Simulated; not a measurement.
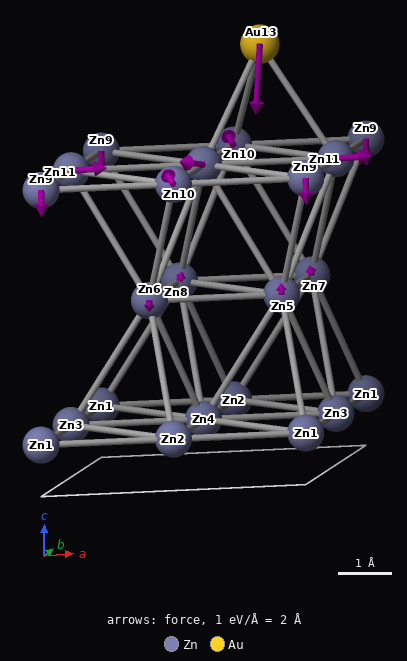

Starting geometry of a slab of composition Zn₁₂Au with the computed forces as purple arrows. A ball-and-stick model of the cell of the calculation, outlined in the plane, without the vacuum, seen slightly off an axis.

It is Au on Zn(0001), set down by a guess. The run was meant to prepare an end point of a later path (adatom hop) calculation, from a guessed geometry; whether the relaxed structure still is that end point isn't judged here. 4 atoms are held fixed.

Level of theory: DFT PBE-D3(BJ), scalar-relativistic, plane waves, PAW.

Input file:
```yaml
crystal:
  lattice:
    - [5.32, 0.0, 0.0]
    - [2.66, 4.607255, 0.0]
    - [0.0, 0.0, 16.93696]
  atoms:
    - { symbol: Zn, position: [0.0, 0.0, 0.0590425] }
    - { symbol: Zn, position: [0.5, 0.0, 0.0590425] }
    - { symbol: Zn, position: [0.0, 0.5, 0.0590425] }
    - { symbol: Zn, position: [0.5, 0.5, 0.0590425] }
    - { symbol: Zn, position: [-0.1666667, 0.3333333, 0.2047876] }
    - { symbol: Zn, position: [0.3333333, 0.3333333, 0.2047876] }
    - { symbol: Zn, position: [-0.1666667, 0.8333333, 0.2047876] }
    - { symbol: Zn, position: [0.3333333, 0.8333333, 0.2047876] }
    - { symbol: Zn, position: [0.0, 0.0, 0.3505328] }
    - { symbol: Zn, position: [0.5, 0.0, 0.3505328] }
    - { symbol: Zn, position: [0.0, 0.5, 0.3505328] }
    - { symbol: Zn, position: [0.5, 0.5, 0.3505328] }
    - { symbol: Au, position: [0.6785867, 0.6509222, 0.4792454] }
basis:
  ecutwfc: 420.0
kpoints:
  mp_grid: { grid: [5, 5, 1] }
hamiltonian:
  xc: pbe
  dispersion: d3bj
scf:
  occupations: { method: gaussian, width: 0.1 }
  lower_state_search: "off"
relax:
  f_tol: 0.03
  max_steps: 60
  adjacent_minimum: "off"
  constraints: [{ sites: [0, 1, 2, 3] }]
```

Run as
```bash
dft run input.yaml --threads 4 --pin off --max-ram 10240MiB --backend cpu --events-out ev --progress --plain --runs-dir out
```

What follows when this structure is relaxed?

It isn't relaxed: the largest force vector, on Au13, is 0.70 eV/Å. The final displacements follow the starting forces only in part (cosine between the two patterns 0.57). Over 3 accepted moves (4 points after the start) the energy falls by 0.222 eV per cell of the calculation. Largest force component left free by the constraints: 0.7 eV/Å at the start, 0.019 eV/Å at the end. 1 step only repeated the SCF at the same geometry. The largest move is that of Au13, 0.43 Å at 9° to the normal (−c side). Largest moves by element: Au 0.43 Å, Zn 0.29 Å. The cell doesn't change. Some distances before and after: Zn5–Zn9 2.907 → 2.732 Å, Zn2–Zn6 2.907 → 2.745 Å, Zn3–Zn6 2.907 → 2.746 Å, Zn10–Au13 2.709 → 2.557 Å. Bond angles that change, for instance: Zn10–Au13–Zn12 59.4° → 65.7°, Zn10–Au13–Zn11 59.7° → 65.7°. The run took 26 s on 4 threads of Intel(R) Xeon(R) 6975P-C (Granite Rapids), on a shared host, peak memory 1.3 GiB.

Limits of the set-up: the periodic images lie only 5.3 Å apart, so the values are limited by the cell's size.
